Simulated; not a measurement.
# Zr/AlN/Zr, plane by plane

A film of AlN between Zr on both sides, with empty space beyond the electrodes. The atoms were relaxed with PBE.

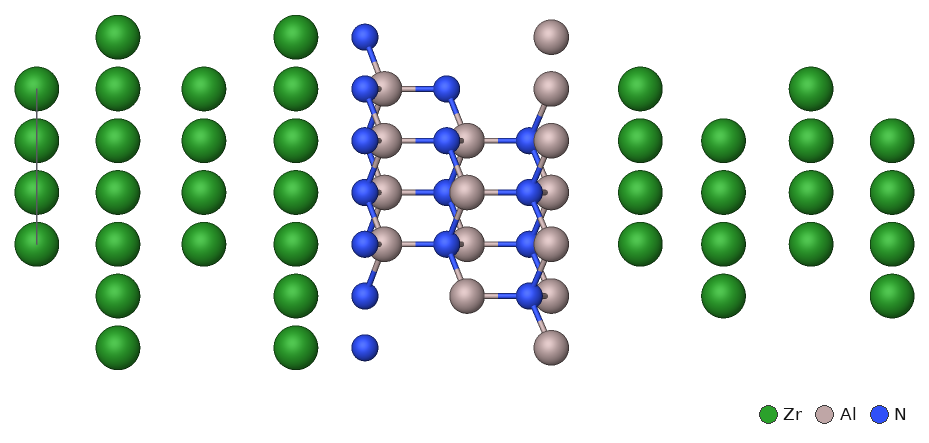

AlN has the zinc-blende structure here. Left to right the picture shows four planes of Zr, six planes that each hold Al or N, and four planes of Zr. From its first to its last plane the AlN film measures 5.71 Å. Next to it the electrodes' nearest planes stand 2.11 Å away on the left and 2.73 Å on the right. To share one net in the plane, the materials are stretched (+) or compressed (−) along the interface: Zr by −1.8 % and AlN by +1.9 %.

```
plane  atoms  distance to the next (Å)
    1   1 Zr                      2.48
    2   1 Zr                      2.63
    3   1 Zr                      2.82
    4   1 Zr                      2.11
    5    1 N                      0.60
    6   1 Al                      1.91
    7    1 N                      0.63
    8   1 Al                      1.90
    9    1 N                      0.67
   10   1 Al                      2.73
   11   1 Zr                      2.55
   12   1 Zr                      2.68
   13   1 Zr                      2.48
   14   1 Zr
```

The run (relaxation of atoms, PBE, Zr8Al3N3, 14 atoms, k-mesh 8×8×1, cutoff 420 eV) took 28 s on 4 threads of Arm Neoverse V2, shared host.
